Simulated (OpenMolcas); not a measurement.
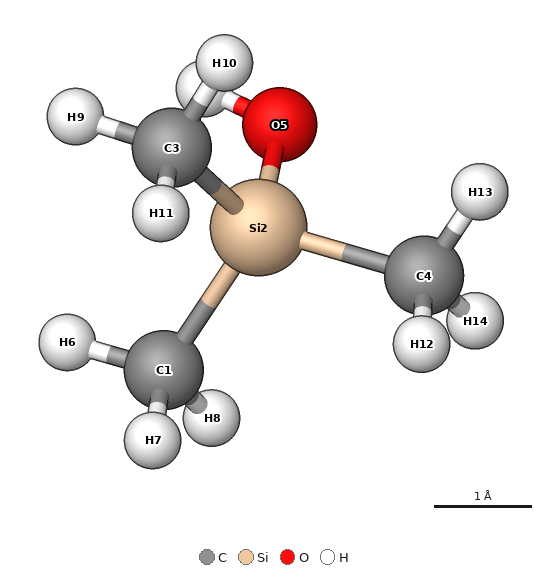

The structure as given in the input (ball-and-stick view, seen at a tilt; atoms are numbered from 1 in the order of the input). Bond lengths as drawn: C–H 1.09 Å, C–Si 1.86 to 1.87 Å, H–O 0.96 Å and O–Si 1.66 Å.

Single-point calculation of C3H10OSi (part 1 of 2)

- system: C3H10OSi
- method: HF/ANO-R0, RHF, sfX2C (OpenMolcas 26.06)

The geometry comes from this level: PBE0-D4/def2-TZVP.

Input
```
&GATEWAY
Coord
mol.xyz
Basis
ANO-R0
Group
NoSym
&SEWARD
&SCF
PrOrbitals
0
&LOCALISATION
Occupied
Freeze
Pipek-Mezey
&LOCALISATION
FileOrb
$Project.LocOrb
Virtual
Pipek-Mezey
```

File mol.xyz
```
15

C     -1.759880     0.191150     0.071540
Si     0.089930     0.200980    -0.204700
C      0.959910     0.370300     1.442320
C      0.639300    -1.339490    -1.093220
O      0.516200     1.448090    -1.213440
H     -2.095970     1.106050     0.568270
H     -2.057470    -0.651720     0.702020
H     -2.296730     0.107790    -0.876880
H      0.664600     1.288070     1.959260
H      2.044780     0.393380     1.311290
H      0.718200    -0.468650     2.101280
H      0.405110    -2.234400    -0.510590
H      1.717690    -1.322690    -1.268870
H      0.142180    -1.426990    -2.062380
H      0.312140     2.338130    -0.925910
```

Run as:
```bash
export MOLCAS_MEM=1860
pymolcas step1.input > step1.log
```

Log
```
--- Start Module: gateway ---

                                              &GATEWAY

                       available to each process: 1.9 GB of memory, 1 thread

++    Symmetry information:
      ---------------------

                    Character Table for C1

                             E
                    a        1  x, y, xy, Rz, z, xz, Ry, yz, Rx, I
--

++    Basis set information:
      ----------------------

      Basis set label: C.ANO-R...2S1P.

      Electronic valence basis set:
      ------------------
      Associated Effective Charge   6.000000 au
      Associated Actual Charge      6.000000 au
      Nuclear Model: Finite nucleus - Gaussian distribution
        Gaussian exponent, Xi/bohr**(-2):  6.80775E+08

      Shell  nPrim  nBasis  Cartesian Spherical Contaminant
         s      12       2        X
         p       7       1        X

      Basis set label: SI.ANO-R...3S2P.

      Electronic valence basis set:
      ------------------
      Associated Effective Charge  14.000000 au
      Associated Actual Charge     14.000000 au
      Nuclear Model: Finite nucleus - Gaussian distribution
        Gaussian exponent, Xi/bohr**(-2):  4.34677E+08

      Shell  nPrim  nBasis  Cartesian Spherical Contaminant
         s      16       3        X
         p      11       2        X

      Basis set label: C.ANO-R...2S1P.

      Electronic valence basis set:
      ------------------
      Associated Effective Charge   6.000000 au
      Associated Actual Charge      6.000000 au
      Nuclear Model: Finite nucleus - Gaussian distribution
        Gaussian exponent, Xi/bohr**(-2):  6.80775E+08

      Shell  nPrim  nBasis  Cartesian Spherical Contaminant
         s      12       2        X
         p       7       1        X

      Basis set label: O.ANO-R...2S1P.

      Electronic valence basis set:
      ------------------
      Associated Effective Charge   8.000000 au
      Associated Actual Charge      8.000000 au
      Nuclear Model: Finite nucleus - Gaussian distribution
        Gaussian exponent, Xi/bohr**(-2):  5.86314E+08

      Shell  nPrim  nBasis  Cartesian Spherical Contaminant
         s      13       2        X
         p       8       1        X

      Basis set label: H.ANO-R...1S.

      Electronic valence basis set:
      ------------------
      Associated Effective Charge   1.000000 au
      Associated Actual Charge      1.000000 au
      Nuclear Model: Finite nucleus - Gaussian distribution
        Gaussian exponent, Xi/bohr**(-2):  2.12482E+09

      Shell  nPrim  nBasis  Cartesian Spherical Contaminant
         s       7       1        X
--

++    Molecular structure info:
      -------------------------

                    ************************************************
                    **** Cartesian Coordinates / bohr, angstrom ****
                    ************************************************

     Center  Label                x              y              z                     x              y              z
        1      C1              -3.325691       0.361221       0.135191             -1.759880       0.191150       0.071540
        2      SI2              0.169943       0.379797      -0.386827              0.089930       0.200980      -0.204700
        3      C3               1.813967       0.699766       2.725590              0.959910       0.370300       1.442320
        4      C4               1.208102      -2.531269      -2.065886              0.639300      -1.339490      -1.093220
        5      O5               0.975477       2.736494      -2.293069              0.516200       1.448090      -1.213440
        6      H6              -3.960809       2.090132       1.073875             -2.095970       1.106050       0.568270
        7      H7              -3.888055      -1.231572       1.326626             -2.057470      -0.651720       0.702020
        8      H8              -4.340191       0.203694      -1.657063             -2.296730       0.107790      -0.876880
        9      H9               1.255912       2.434100       3.702465              0.664600       1.288070       1.959260
       10      H10              3.864074       0.743380       2.477979              2.044780       0.393380       1.311290
       11      H11              1.357201      -0.885620       3.970844              0.718200      -0.468650       2.101280
       12      H12              0.765547      -4.222404      -0.964875              0.405110      -2.234400      -0.510590
       13      H13              3.245964      -2.499522      -2.397817              1.717690      -1.322690      -1.268870
       14      H14              0.268681      -2.696620      -3.897333              0.142180      -1.426990      -2.062380
       15      H15              0.589859       4.418425      -1.749716              0.312140       2.338130      -0.925910

                    ***************************************
                    *    InterNuclear Distances / bohr    *
                    ***************************************

               1 C1            2 SI2           3 C3            4 C4            5 O5            6 H6
    1 C1       0.000000
    2 SI2      3.534446        0.000000
    3 C3       5.765489        3.534449        0.000000
    4 C4       5.810897        3.517289        5.810757        0.000000
    5 O5       5.480731        3.136345        5.480718        5.277788        0.000000
    6 H6       2.067277        4.703404        6.165170        7.611379        6.010076        0.000000
    7 H7       2.067066        4.690392        6.180633        6.258527        7.245804        3.332100
    8 H8       2.065478        4.688904        7.571485        6.199251        5.922491        3.340748
    9 H9       6.165497        4.703381        2.067275        7.611245        6.009702        5.851665
   10 H10      7.571488        4.688914        2.065467        6.198728        5.922786        8.063129
   11 H11      6.180318        4.690432        2.067061        6.258794        7.245828        6.747501
   12 H12      6.241634        4.676445        6.240711        2.065918        7.087625        8.145124
   13 H13      7.601752        4.668668        6.207685        2.064962        5.708059        9.222534
   14 H14      6.207347        4.668806        7.601740        2.064958        5.708936        8.094102
   15 H15      5.945193        4.283026        5.946027        6.984300        1.809096        5.839709

               7 H7            8 H8            9 H9           10 H10          11 H11          12 H12
    7 H7       0.000000
    8 H8       3.341678        0.000000
    9 H9       6.748493        8.063226        0.000000
   10 H10      8.082175        9.203249        3.340719        0.000000
   11 H11      5.884240        8.082092        3.332090        3.341661        0.000000
   12 H12      5.987659        6.792497        8.144542        6.790665        5.987111        0.000000
   13 H13      8.146986        8.087387        8.094094        5.888282        6.836076        3.342770
   14 H14      6.834806        5.888322        9.222572        8.087340        8.146951        3.342784
   15 H15      7.838244        6.486751        5.840159        6.488439        7.838783        8.678178

              13 H13          14 H14          15 H15
   13 H13      0.000000
   14 H14      3.339402        0.000000
   15 H15      7.438610        7.439038        0.000000

                    *******************************************
                    *    InterNuclear Distances / angstrom    *
                    *******************************************

               1 C1            2 SI2           3 C3            4 C4            5 O5            6 H6
    1 C1       0.000000
    2 SI2      1.870348        0.000000
    3 C3       3.050965        1.870350        0.000000
    4 C4       3.074994        1.861269        3.074920        0.000000
    5 O5       2.900278        1.659682        2.900271        2.792885        0.000000
    6 H6       1.093956        2.488934        3.262467        4.027768        3.180395        0.000000
    7 H7       1.093844        2.482049        3.270650        3.311870        3.834314        1.763272
    8 H8       1.093004        2.481261        4.006657        3.280502        3.134047        1.767848
    9 H9       3.262641        2.488922        1.093955        4.027697        3.180197        3.096568
   10 H10      4.006659        2.481266        1.092998        3.280226        3.134203        4.266824
   11 H11      3.270483        2.482070        1.093841        3.312011        3.834327        3.570624
   12 H12      3.302930        2.474668        3.302442        1.093237        3.750610        4.310214
   13 H13      4.022674        2.470553        3.284965        1.092731        3.020575        4.880355
   14 H14      3.284787        2.470626        4.022668        1.092729        3.021039        4.283215
   15 H15      3.146060        2.266480        3.146502        3.695932        0.957332        3.090241

               7 H7            8 H8            9 H9           10 H10          11 H11          12 H12
    7 H7       0.000000
    8 H8       1.768340        0.000000
    9 H9       3.571149        4.266875        0.000000
   10 H10      4.276903        4.870150        1.767833        0.000000
   11 H11      3.113806        4.276859        1.763266        1.768331        0.000000
   12 H12      3.168533        3.594435        4.309906        3.593465        3.168243        0.000000
   13 H13      4.311200        4.279661        4.283210        3.115944        3.617496        1.768918
   14 H14      3.616823        3.115966        4.880375        4.279636        4.311181        1.768925
   15 H15      4.147820        3.432641        3.090479        3.433534        4.148105        4.592294

              13 H13          14 H14          15 H15
   13 H13      0.000000
   14 H14      1.767136        0.000000
   15 H15      3.936343        3.936569        0.000000

                    **************************************
                    *    Valence Bond Angles / degree    *
                    **************************************
                          Atom centers                 Phi
                      6 H6       1 C1       7 H7       107.41
                      6 H6       1 C1       8 H8       107.87
                      7 H7       1 C1       8 H8       107.92
                      9 H9       3 C3      10 H10      107.87
                      9 H9       3 C3      11 H11      107.41
                     10 H10      3 C3      11 H11      107.92
                     12 H12      4 C4      13 H13      108.04
                     12 H12      4 C4      14 H14      108.04
                     13 H13      4 C4      14 H14      107.92
--

            Nuclear Potential Energy            251.48905550 au

--- Stop Module: gateway /rc=_RC_ALL_IS_WELL_ ---

--- Start Module: seward ---

                                              &SEWARD

                       available to each process: 1.9 GB of memory, 1 thread

               SEWARD will generate:
                  Multipole Moment integrals up to order  2
                  Kinetic Energy integrals
                  Nuclear Attraction integrals (finite nuclei - Gaussian type)
                  One-Electron Hamiltonian integrals
                  Velocity integrals
                  Relativistic X2C integrals
                  Orbital angular momentum around (  0.1762   0.3897  -0.4005 )
                  Velocity quadrupole around (  0.1762   0.3897  -0.4005 )
                  Atomic mean-field integrals
                  Two-Electron Repulsion integrals

                   Integrals are discarded if absolute value <: 1.00E-14
                   Integral cutoff threshold is set to       <: 1.00E-16

            Nuclear Potential Energy            251.48905550 au

      Basis set specifications :
      Symmetry species         a
      Basis functions           39

--- Stop Module: seward /rc=_RC_ALL_IS_WELL_ ---
--- Module seward spent 3 seconds ---

--- Start Module: scf ---

                                                &SCF

                       available to each process: 1.9 GB of memory, 1 thread

++    Input section:
      --------------

      Header of the integral files:

      Cartesian coordinates in angstrom:
      -----------------------------------------------------
      No.  Label        X            Y            Z
      -----------------------------------------------------
       1   C1        -1.75988000   0.19115000   0.07154000
       2   SI2        0.08993000   0.20098000  -0.20470000
       3   C3         0.95991000   0.37030000   1.44232000
       4   C4         0.63930000  -1.33949000  -1.09322000
       5   O5         0.51620000   1.44809000  -1.21344000
       6   H6        -2.09597000   1.10605000   0.56827000
       7   H7        -2.05747000  -0.65172000   0.70202000
       8   H8        -2.29673000   0.10779000  -0.87688000
       9   H9         0.66460000   1.28807000   1.95926000
      10   H10        2.04478000   0.39338000   1.31129000
      11   H11        0.71820000  -0.46865000   2.10128000
      12   H12        0.40511000  -2.23440000  -0.51059000
      13   H13        1.71769000  -1.32269000  -1.26887000
      14   H14        0.14218000  -1.42699000  -2.06238000
      15   H15        0.31214000   2.33813000  -0.92591000
      -----------------------------------------------------
      Nuclear repulsion energy =  251.48905550
--

++    Orbital specifications:
      -----------------------

      Symmetry species               1
                                     a
      Frozen orbitals                0
      Occupied orbitals             25
      Secondary orbitals            14
      Deleted orbitals               0
      Total number of orbitals      39
      Number of basis functions     39
--

      Molecular charge                           0.000

++    Optimization specifications:
      ----------------------------

      SCF Algorithm: Conventional
      Minimized density differences are used
      Number of density matrices in core                 5
      Maximum number of NDDO SCF iterations            400
      Maximum number of HF SCF iterations              400
      Threshold for SCF energy change             1.00E-09
      Threshold for density matrix                1.00E-04
      Threshold for Fock matrix                   1.50E-04
      Threshold for linear dependence             1.00E-09
      Threshold at which DIIS is turned on        1.50E-01
      Maximum depth in the DIIS procedure                5
      Maximum depth in the BFGS Hessian update          30
      Threshold at which QNR/C2DIIS is turned on  7.50E-02
      Threshold for Norm(delta) (QNR/C2DIIS)      1.00E-03
      All orbitals punched on: SCFORB
--

      Input vectors read from INPORB
      Orbital file label: *Guess orbitals

++ Convergence information
                                   SCF        iterations: Energy and convergence statistics

Iter     Tot. SCF        One-elec.       Two-elec.     Energy      Max Dij or  Max Fij      DNorm      TNorm      AccCon     Time
         Energy          Energy          Energy        Change      Delta Norm                                                in Sec.
   1  -482.152897309 -1166.370383427   432.728430617   0.00E+00    5.60E-01*   1.81E-01*    9.39E+00   1.13E+02   None         0.
   2  -482.894061436 -1159.839329584   425.456212647  -7.41E-01*   1.48E-01*   1.05E-01*    4.13E+00   1.12E+02   EDIIS        0.
   3  -482.986674676 -1162.179665661   427.703935484  -9.26E-02*   5.23E-02*   3.04E-02*    1.44E+00   1.12E+02   c2DIIS       0.
   4  -483.004729537 -1161.783433303   427.289648265  -1.81E-02*   2.64E-02*   9.75E-03*    2.51E-01   1.12E+02   QNRc2DIIS    0.
   5  -483.005933553 -1161.756880244   427.261891190  -1.20E-03*   1.03E-02*   4.15E-03*    6.81E-02   1.12E+02   QNRc2DIIS    0.
   6  -483.006168672 -1161.799249079   427.304024906  -2.35E-04*   1.15E-03*   4.09E-04*    1.23E-02   1.12E+02   QNRc2DIIS    0.
   7  -483.006171311 -1161.796378943   427.301152130  -2.64E-06*   5.14E-04    1.08E-04     3.03E-03   1.12E+02   QNRc2DIIS    0.
   8  -483.006171612 -1161.799265169   427.304038055  -3.01E-07*   9.83E-05    4.11E-05     8.72E-04   1.12E+02   QNRc2DIIS    0.
   9  -483.006171634 -1161.798212799   427.302985664  -2.14E-08*   5.00E-05    7.97E-06     3.14E-04   1.12E+02   QNRc2DIIS    0.
  10  -483.006171637 -1161.798116397   427.302889259  -2.66E-09*   1.27E-05    3.14E-06     1.21E-04   1.12E+02   QNRc2DIIS    0.
  11  -483.006171637 -1161.798231340   427.303004202  -1.60E-10    2.97E-06    9.78E-07     5.07E-05   1.12E+02   QNRc2DIIS    0.

       Convergence after  11 Iterations
--

 *****************************************************************************************************************************
 *                                             SCF/KS-DFT Program, Final results                                             *
 *                                                       Final Results                                                       *
 *****************************************************************************************************************************

::    Total SCF energy                               -483.0061716367
      One-electron energy                           -1161.7982313403
      Two-electron energy                             427.3030042024
      Nuclear repulsion energy                        251.4890555012
      Kinetic energy (interpolated)                   489.1631371945
      Virial theorem                                    0.9874132675
      Total spin, S(S+1)                                0.0000000000
      Total spin, S                                     0.0000000000
      Max non-diagonal density matrix element           0.0000017804
      Max non-diagonal Fock matrix element              0.0000002084
```

Timing: the OpenMolcas run behind this (15 atoms in its input) took 4.5 s of wall time on one thread of Intel Xeon 6975P-C (Granite Rapids). The host was shared with other jobs, which can slow a run.
